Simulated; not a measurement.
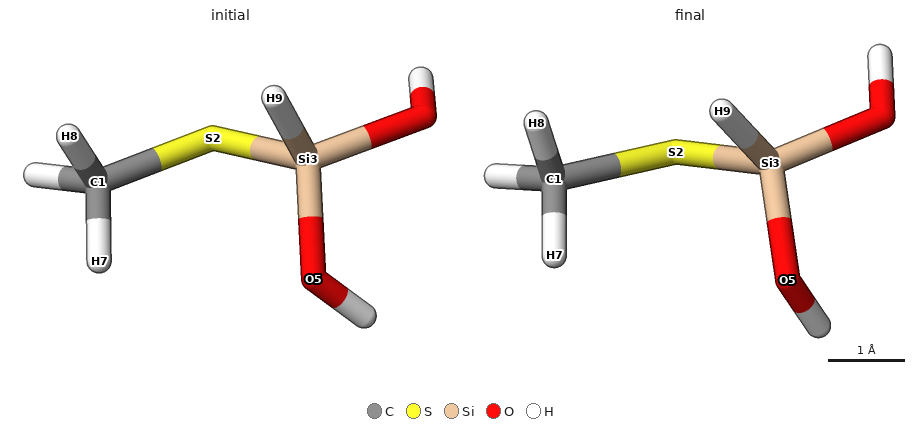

The structure of CH6O2SSi (coarse preliminary run) before (left) and after (right) a relaxation, at one scale.

Style: stick. Shown at a tilt.

The start comes from a force field.

Method: RKS PBE-D4/def2-SVP. (force threshold 0.03 eV/Å; at most 200 steps)

Q: What changed between the two?

A: The atom that moves furthest after the best rigid fit is an H atom (0.35 Å). Largest moves by element: H 0.35 Å, S 0.25 Å, O 0.23 Å, Si 0.11 Å, C 0.06 Å. Some distances before and after: C–S 1.745 → 1.840 Å, H–O 0.913 → 0.973 Å, S–Si 2.105 → 2.155 Å, O–Si 1.723 → 1.674 Å. Bond angles that change, for instance: O–Si–H 112.0° → 103.4°, O–Si–H 108.1° → 114.9°, S–Si–O 108.9° → 114.5°. Among other motions, groups turn about O–Si by about 30°, O–Si by about 30°. After 14 accepted moves (17 points after the start) the energy has fallen by 44.9 kJ/mol. Largest force component: 3.4 eV/Å at the start, 0.012 eV/Å at the end. The line search rejected the trial steps at points 3, 9, 11 of the run, counted from 0.

The run behind this (11 atoms in its input) took 23 s (wall time) on 4 threads of Arm Neoverse V1. Launch command: `dft run in.yaml --threads 4 --pin off --events-out ev --progress --plain --max-ram 10444MiB`. The host was shared, and the program was a development build.
